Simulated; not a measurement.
**Abstraction of H: CH8OSi2 + GeH2(SH) → CH7OSi2 + GeH3(SH)**

Species: CH8OSi2 `CO[SiH2][SiH3]`, singlet; GeH2(SH), doublet; CH7OSi2 `CO[SiH][SiH3]`, doublet; GeH3(SH), singlet. A radical takes H: the energy is the difference in strength between the Si–H bond broken and the Ge–H bond made.

Shapes, held fixed at every level: PBE0-D4/def2-TZVP. Flexible molecules stand in one conformer, not always the lowest. Programs: an electronic-structure code. The zero-point and thermal change to 298 K, harmonic and unscaled (PBE0-D4/def2-TZVP), is +0.2 kJ/mol.

```
                level                    kind  ΔH(298 K) (kJ/mol)  less CCSD(T)/def2-TZVPP core time (sum over the molecules)
     SPW92/def2-TZVPP                     LDA               +23.2                     -2.8                               14 s
    PBE-D4/def2-TZVPP                     GGA               +24.7                     -1.3                               28 s
  B3LYP-D4/def2-TZVPP           global hybrid               +30.5                     +4.5                               52 s
   PBE0-D4/def2-TZVPP           global hybrid               +24.9                     -1.1                               37 s
r2SCAN0-D4/def2-TZVPP           global hybrid               +26.5                     +0.5                               63 s
   wB97M-V/def2-TZVPP  range-separated hybrid               +34.8                     +8.8                            2.1 min
   CCSD(T)/def2-TZVPP   coupled cluster or CI               +26.0                      0.0                            7.9 min
```

The highest level, CCSD(T)/def2-TZVPP, gives ΔH(298 K) = +26.0 kJ/mol; the levels span +23.2 to +34.8. The column of differences is taken from that level and isn't an error. No measured value is set beside it here. Open shells run unrestricted. Relativity is left out for Ge. Outer-core shells of Ge are correlated, in sets that cover them unevenly. Core time is wall time times threads, on shared x86 and Arm servers, and rough.

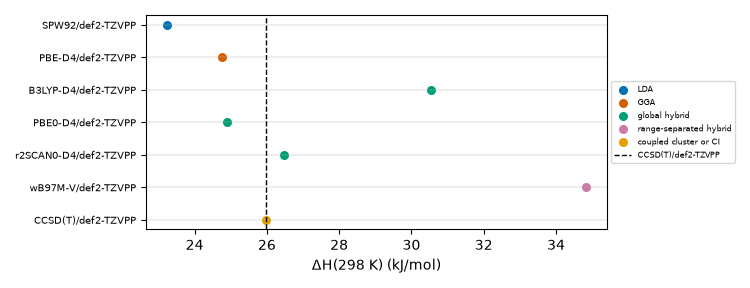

The values of the table, level by level.

Cost: 32 timed runs behind this (inputs of 5 to 12 atoms) needed 0.9 s to 2.9 min of wall time each (median 6 s), on 2 to 4 threads of AMD EPYC 7R13 (where recorded), plus one NVIDIA H100 GPU for 2 of the runs. Of these: PBE-D4/def2-TZVPP single point (4 runs), 1.5 to 4.3 s each on 2 to 4 threads; PBE0-D4/def2-TZVP vibrational analysis (4 runs), 33 s to 2.9 min each on 2 to 4 threads, plus one NVIDIA H100 GPU for one of the runs. The times give a sense of scale, and aren't a controlled comparison. Some hosts and some GPUs were shared, so the times are rough. The program was a development build.
